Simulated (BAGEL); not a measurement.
# One shape, several levels: AlSiH3Cl2 (SMILES [SiH3][Al]([Cl])[Cl])

We compute a comparison of 4 runs (B3LYP/6-31G*, B3LYP/def2-SVP, PBE0/def2-SVP, RI-MP2/def2-SVP) of AlSiH3Cl2. 

The calculation is run with BAGEL 1.2.2.

12 further runs of the same task are left out: 12 set aside as unsound or not needed.

## Step 1: The system as given

The species is AlSiH3Cl2 (7 atoms), meant as a singlet with charge 0. As SMILES, `[SiH3][Al]([Cl])[Cl]`. The coordinates come from a PBE0-D4/def2-TZVP relaxation.

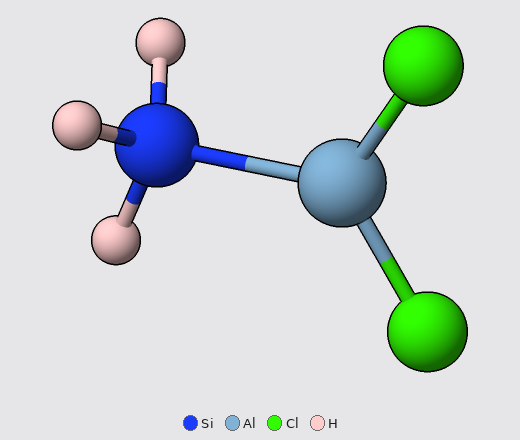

Viewed from a chosen angle; silicon blue, aluminium light blue, chlorine green, hydrogen pink.

## Step 2: A single-point energy at B3LYP/6-31G(d) (density fitting with qzvpp-jkfit, spherical functions) (run 1)

Input file input.json:

```json
{ "bagel" : [

{
  "title" : "molecule",
  "basis" : "6-31gs.json",
  "df_basis" : "qzvpp-jkfit",
  "angstrom" : true,
  "geometry" : [
    { "atom" : "Si", "xyz" : [   -0.434800,    0.999700,   -0.278300 ] },
    { "atom" : "Al", "xyz" : [    0.497800,   -1.172400,    0.296300 ] },
    { "atom" : "Cl", "xyz" : [    2.290200,   -1.318600,    1.363300 ] },
    { "atom" : "Cl", "xyz" : [   -0.432100,   -2.964700,   -0.245300 ] },
    { "atom" : "H", "xyz" : [   -1.709600,    0.853800,   -1.028500 ] },
    { "atom" : "H", "xyz" : [   -0.687900,    1.781100,    0.962600 ] },
    { "atom" : "H", "xyz" : [    0.537600,    1.753200,   -1.115800 ] }
  ]
},
{ "title" : "ks", "xc_func" : "b3lyp" },
{ "title" : "print", "file" : "orbitals.molden", "orbitals" : true }

]}
```

The basis set 6-31G* is read from a file made from the Basis Set Exchange's data (not shown).

On the command line:

```
$ BAGEL_NUM_THREADS=1 BAGEL input.json > input.out
```

The program printed:

```text
* using 1 threads per process

  ===============================================================
  ===============================================================

  *** Geometry ***

[... 20 lines left out ...]
    * Removing 11949 points whose weight is below 1.00e-10
[... 2 lines left out ...]
  === Nuclear Repulsion ===
   291.8338796347

       - DIIS with orbital gradients will be used.

  === KS iteration (b3lyp / 6-31gs.json) ===
      0      -1423.14871449          0.11267991           0.90
      1      -1381.16792976          0.10434121           0.56
      2      -1294.35861946          0.11630716           0.53
[... 13 lines of this table left out ...]
     16      -1454.25579358          0.00000001           0.53
    * SCF iteration converged.

    * Permanent dipole moment:
           (    0.279565,    -0.614667,     0.168587) a.u.

    * METHOD: KS                                  10.18

    * METHOD: PRINT                                0.02

  ===============================================================
```

Run time: 13 s. Hardware: 1 thread of AMD EPYC 7R13 (Zen 3), shared host; peak memory 0.4 GiB.

## Step 3: The energy at B3LYP/def2-SVP (density fitting with qzvpp-jkfit) (run 2)

Input file dft.json:

```json
{ "bagel" : [

{
  "title" : "molecule",
  "basis" : "svp",
  "df_basis" : "qzvpp-jkfit",
  "angstrom" : true,
  "geometry" : [
    { "atom" : "Si", "xyz" : [   -0.434800,    0.999700,   -0.278300 ] },
    { "atom" : "Al", "xyz" : [    0.497800,   -1.172400,    0.296300 ] },
    { "atom" : "Cl", "xyz" : [    2.290200,   -1.318600,    1.363300 ] },
    { "atom" : "Cl", "xyz" : [   -0.432100,   -2.964700,   -0.245300 ] },
    { "atom" : "H", "xyz" : [   -1.709600,    0.853800,   -1.028500 ] },
    { "atom" : "H", "xyz" : [   -0.687900,    1.781100,    0.962600 ] },
    { "atom" : "H", "xyz" : [    0.537600,    1.753200,   -1.115800 ] }
  ]
},
{
  "title" : "ks",
  "xc_func" : "b3lyp",
  "charge" : 0
},
{
  "title" : "print",
  "file" : "orbitals.molden",
  "orbitals" : true
}

]}
```

On the command line:

```
$ BAGEL_NUM_THREADS=1 BAGEL dft.json > dft.out
```

The program printed:

```text
* using 1 threads per process

  ===============================================================
  ===============================================================

  *** Geometry ***

[... 20 lines left out ...]
    * Removing 11949 points whose weight is below 1.00e-10
[... 2 lines left out ...]
  === Nuclear Repulsion ===
   291.8338796347

       - DIIS with orbital gradients will be used.

  === KS iteration (b3lyp / svp) ===
      0      -1425.80782990          0.08576711           1.14
      1      -1316.40410052          0.12658216           0.62
      2      -1306.94204623          0.10121807           0.63
[... 19 lines of this table left out ...]
     22      -1453.87417749          0.00000000           0.60
    * SCF iteration converged.

    * Permanent dipole moment:
           (    0.205383,    -0.446453,     0.123108) a.u.

    * METHOD: KS                                  15.02

    * METHOD: PRINT                                0.03

  ===============================================================
```

Wall time 17 s (1 thread of AMD EPYC 7R13 (Zen 3), shared host); peak memory 0.43 GiB.

Run 3 isn't shown in full; the table further down has it.

## Step 4: A single-point energy at RI-MP2/def2-SVP (density fitting with qzvpp-jkfit) (run 4)

Input file input.json:

```json
{ "bagel" : [

{
  "title" : "molecule",
  "basis" : "svp",
  "df_basis" : "qzvpp-jkfit",
  "angstrom" : true,
  "geometry" : [
    { "atom" : "Si", "xyz" : [      -0.434800,       0.999700,      -0.278300 ] },
    { "atom" : "Al", "xyz" : [       0.497800,      -1.172400,       0.296300 ] },
    { "atom" : "Cl", "xyz" : [       2.290200,      -1.318600,       1.363300 ] },
    { "atom" : "Cl", "xyz" : [      -0.432100,      -2.964700,      -0.245300 ] },
    { "atom" : "H", "xyz" : [      -1.709600,       0.853800,      -1.028500 ] },
    { "atom" : "H", "xyz" : [      -0.687900,       1.781100,       0.962600 ] },
    { "atom" : "H", "xyz" : [       0.537600,       1.753200,      -1.115800 ] }
  ]
},

{
  "title" : "hf"
},

{
  "title" : "mp2",
  "ncore" : 20
}

]}
```

On the command line:

```
$ BAGEL_NUM_THREADS=1 BAGEL input.json > input.out
```

The program printed:

```text
* using 1 threads per process

  ===============================================================
  ===============================================================

  *** Geometry ***

[... 31 lines left out ...]
    * SCF iteration converged.
[... 1 line left out ...]
    * Permanent dipole moment:
[... 2 lines left out ...]
    * METHOD: HF                                   1.89

  *** RHF ***

  === Nuclear Repulsion ===
   291.8338796347

      * DIIS with orbital gradients will be used.

  === RHF iteration (svp) ===
      0      -1451.28804165          0.00000000           0.13
    * SCF iteration converged.

    * Permanent dipole moment:
           (    0.236507,    -0.499768,     0.141105) a.u.

  === DF-MP2 calculation ===

    * freezing 20 orbitals
    * 3-index integral transformation done
    * assembly done

      MP2 correlation energy:   -0.4192313731      0.04

      MP2 total energy:       -1451.7072730229

    * METHOD: MP2                                  0.31

  ===============================================================
```

Run time: 4.2 s. Hardware: 1 thread of AMD EPYC 7R13 (Zen 3), shared host; peak memory 0.15 GiB.

## Step 5: All runs side by side

```tsv
run	level	frozen core orbitals	energy (Eh)	dipole moment (D)	HOMO energy (eV)	LUMO energy (eV)	wall time
1	B3LYP/6-31G* (density fitting with qzvpp-jkfit, spherical functions)	–	-1454.255794	1.77	-8.11	-1.96	13 s
2	B3LYP/def2-SVP (density fitting with qzvpp-jkfit)	–	-1453.874177	1.29	-8.02	-1.84	17 s
3	PBE0/def2-SVP (density fitting with qzvpp-jkfit)	–	-1453.265212	1.39	-8.30	-1.75	16 s
4	RI-MP2/def2-SVP (density fitting with qzvpp-jkfit)	20	-1451.707273	–	–	–	4.2 s
```

## Step 6: Outcome

| quantity | value |
| --- | --- |
| run 4: total energy | -1451.70727 Eh |
| run 4: correlation energy (20 core orbitals frozen) | -419.2 mEh |

What this shows: Over runs 1, 2, 3 the dipole moment (its size) runs from 1.29 D (B3LYP/def2-SVP) to 1.77 D (B3LYP/6-31G*). Over runs 1, 2, 3 the HOMO–LUMO gap runs from 6.15 eV (B3LYP/6-31G*) to 6.55 eV (PBE0/def2-SVP). The two ends differ in method and basis. Totals of different functionals can't be ranked against each other. All runs together took 49 s, the longest 17 s.
